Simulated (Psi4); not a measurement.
# CH5P (SMILES C=[PH3]): ACPF/aug-pcseg-0 (sfX2C, density fitting)

What is the energy difference between two shapes of CH5P at ACPF/aug-pcseg-0 (sfX2C, density fitting)? 

Program for the calculation: Psi4 1.11.

2 further runs of the same task are left out: 2 set aside as unsound or not needed.

**1. The molecule**

CH5P has 7 atoms, charge 0, and is taken as a singlet. As SMILES, `C=[PH3]`. The coordinates come from a GFN2-xTB relaxation.

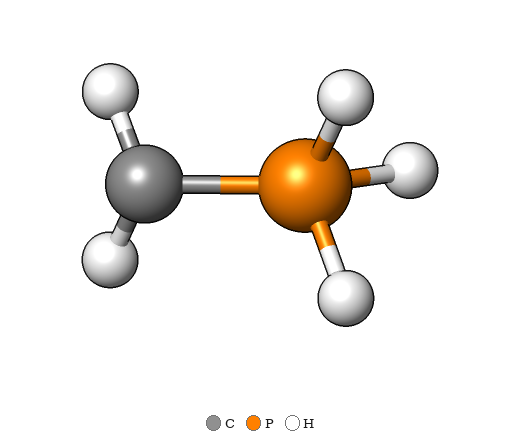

Viewed from a chosen angle; carbon grey, phosphorus orange, hydrogen white.

**2. The energy at ACPF/aug-pcseg-0 (sfX2C, density fitting)**

The input, calc.dat:

```
memory 1.6 GB

molecule {
  0 1
  C
  P 1 r2
  H 1 r3 2 a3
  H 1 r4 3 a4 2 d4
  H 2 r5 1 a5 4 d5
  H 2 r6 5 a6 1 d6
  H 2 r7 6 a7 5 d7

  r2 = 1.692278
  r3 = 1.088158
  a3 = 110.94032
  r4 = 1.088102
  a4 = 111.44754
  d4 = 123.9721
  r5 = 1.426383
  a5 = 137.61834
  d5 = -62.18258
  r6 = 1.380269
  a6 = 96.20418
  d6 = -128.47534
  r7 = 1.379894
  a7 = 102.01022
  d7 = 97.71342
}

set scf_type df
set freeze_core true
set relativistic x2c

result, w = energy("acpf/aug-pcseg-0", return_wfn=True)
print_variables()
```

Started as:

```console
psi4 calc.dat calc.out -n 1
```

calc.out:

```text
[...]
  Running in c1 symmetry.
[...]
  Nuclear repulsion =   63.567221461680717
[...]
  Multiplicity = 1
[...]
  Nalpha       = 13
  Nbeta        = 13
[...]
    Number of basis functions: 45
[...]
    WARNING: The X2C and Dirac Hamiltonians have substatially different eigenvalues!
             This is probably caused by the recontraction of the basis set.
[...]
   @DF-RHF iter   1:  -381.39674165122705    7.53245e-02   1.06262e-02 DIIS/ADIIS
[...]
   @DF-RHF iter  11:  -381.54742846999511   -9.66338e-12   8.35999e-09 DIIS
[...]
    Orbital Energies [Eh]
    ---------------------
    Doubly Occupied:
       1A    -80.185086     2A    -11.198357     3A     -7.537126
       4A     -5.490459     5A     -5.488799     6A     -5.487766
       7A     -1.010961     8A     -0.834150     9A     -0.618882
      10A     -0.586210    11A     -0.520141    12A     -0.512568
      13A     -0.289114
[...]
  @DF-RHF Final Energy:  -381.54742846999511
   => Energetics <=
    Nuclear Repulsion Energy =             63.5672214616807167
    One-Electron Energy =                -650.7100632285576012
    Two-Electron Energy =                 205.5954132968818158
    Total Energy =                       -381.5474284699951113
[...]
 Multipole Moments:
 ------------------------------------------------------------------------------------
     Multipole            Electronic (a.u.)      Nuclear  (a.u.)        Total (a.u.)
 ------------------------------------------------------------------------------------
 L = 1.  Multiply by 2.5417464519 to convert [e a0] to [Debye]
 Dipole X            :         -0.0304395           -0.3401434           -0.3705829
 Dipole Y            :          0.0204550            0.1754701            0.1959251
 Dipole Z            :          1.6221939           -0.2719933            1.3502006
 Magnitude           :                                                    1.4137751
[...]
      * SCS-MP2 total energy:                 -381.725364071277
[...]
      * MP2 total energy:                     -381.719251736319
[...]
```

Run time: 1.9 s. Hardware: 1 thread of Intel Xeon 6975P-C (Granite Rapids), shared host; peak memory 0.21 GiB.

**3. The distorted shape at the same level**

The input, input.inp:

```
memory 1.6 GB

molecule {
  C
  P 1 1.725306
  H 1 1.521327 2 107.47124
  H 1 0.748213 3 109.1453 2 140.70664
  H 2 1.435875 1 126.65808 4 -46.44953
  H 2 1.266689 5 93.13744 1 -100.84123
  H 2 1.316826 6 112.55798 5 93.49149
}

set {
  scf_type     df
  freeze_core  true
  relativistic x2c
}

e_tot = energy("acpf/aug-pcseg-0")
```

Started as:

```console
psi4 -i input.inp -o input.out -n 1
```

input.out:

```text
[...]
  Running in c1 symmetry.
[...]
  Nuclear repulsion =   64.038791584408003
[...]
  Multiplicity = 1
[...]
  Nalpha       = 13
  Nbeta        = 13
[...]
    Number of basis functions: 45
[...]
    WARNING: The X2C and Dirac Hamiltonians have substatially different eigenvalues!
             This is probably caused by the recontraction of the basis set.
[...]
   @DF-RHF iter   1:  -381.08404368031478    2.16776e-01   1.25915e-02 DIIS/ADIIS
[...]
   @DF-RHF iter  12:  -381.30008349914652   -1.93268e-12   3.14145e-09 DIIS
[...]
    Orbital Energies [Eh]
    ---------------------
    Doubly Occupied:
       1A    -80.191570     2A    -11.212565     3A     -7.546985
       4A     -5.500181     5A     -5.499319     6A     -5.497384
       7A     -1.026115     8A     -0.885729     9A     -0.653446
      10A     -0.626647    11A     -0.567142    12A     -0.415418
      13A     -0.284600
[...]
  @DF-RHF Final Energy:  -381.30008349914652
   => Energetics <=
    Nuclear Repulsion Energy =             64.0387915844080027
    One-Electron Energy =                -650.8635456108870585
    Two-Electron Energy =                 205.5246705273324892
    Total Energy =                       -381.3000834991465240
[...]
 Multipole Moments:
 ------------------------------------------------------------------------------------
     Multipole            Electronic (a.u.)      Nuclear  (a.u.)        Total (a.u.)
 ------------------------------------------------------------------------------------
 L = 1.  Multiply by 2.5417464519 to convert [e a0] to [Debye]
 Dipole X            :          0.4487311           -0.6455735           -0.1968424
 Dipole Y            :         -0.5637253            0.4824231           -0.0813022
 Dipole Z            :          2.2132318           -0.5187001            1.6945317
 Magnitude           :                                                    1.7078626
[...]
      * SCS-MP2 total energy:                 -381.479486776301
[...]
      * MP2 total energy:                     -381.473244206897
[...]
```

It took 2 s on 1 thread of Intel Xeon 6975P-C (Granite Rapids), shared host; peak memory 0.21 GiB.

**4. What came out**

Level: ACPF/aug-pcseg-0 (sfX2C, density fitting), 6 core orbitals frozen.

```
                                                    quantity          value
                                   first shape: total energy  -381.75048 Eh
            first shape: HOMO energy (Hartree–Fock orbitals)       -7.87 eV
            first shape: LUMO energy (Hartree–Fock orbitals)        0.87 eV
          first shape: HOMO–LUMO gap (Hartree–Fock orbitals)        8.73 eV
    first shape: correlation energy (6 core orbitals frozen)     -203.1 mEh
                               distorted shape: total energy  -381.50729 Eh
        distorted shape: HOMO energy (Hartree–Fock orbitals)       -7.74 eV
        distorted shape: LUMO energy (Hartree–Fock orbitals)        0.77 eV
      distorted shape: HOMO–LUMO gap (Hartree–Fock orbitals)        8.52 eV
distorted shape: correlation energy (6 core orbitals frozen)     -207.2 mEh
                      energy change with the atoms displaced       6.617 eV
```

With the atoms displaced the energy rises by 6.62 eV (638 kJ/mol). The first shape isn't relaxed at this level, so the change isn't measured from a minimum.
